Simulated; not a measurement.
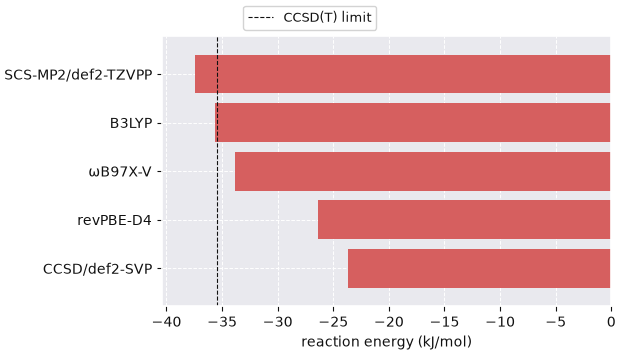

Electronic reaction energy of C₂H₁₀BNSi (CB(N)C[SiH3]) → C₂H₁₀BNSi (CBN[SiH2]C) (SMILES in brackets) at several levels (functionals in def2-TZVPP unless a basis is named), isolated molecules at PBE0-D4 triple-zeta geometries, minima by their frequencies, no zero-point or thermal terms. The line is frozen-core CCSD(T) at the basis limit (MP2 extrapolated from triple and quadruple zeta, plus CCSD(T) less MP2 in a smaller set). No dispersion term is added to B3LYP. The distance of SCS-MP2/def2-TZVPP and CCSD/def2-SVP to the limit includes basis error.

Q: What do zero-point energy and temperature add?

A: Zero-point change 0.6 kJ/mol; at 298.15 K and 1 bar the CCSD(T) limit plus thermal terms gives an enthalpy of reaction of −34.8 and a free energy of −34.1 kJ/mol (harmonic PBE0-D4 modes, ideal gas).

Q: Give the values.

A:
```tsv
level	kJ/mol	less CCSD(T) limit
SCS-MP2/def2-TZVPP	−37.4	−2.0
B3LYP	−35.6	−0.2
ωB97X-V	−33.9	1.6
revPBE-D4	−26.4	9.1
CCSD/def2-SVP	−23.6	11.8
CCSD(T) limit	−35.5	0.0
```

Note: one conformer of each flexible molecule.
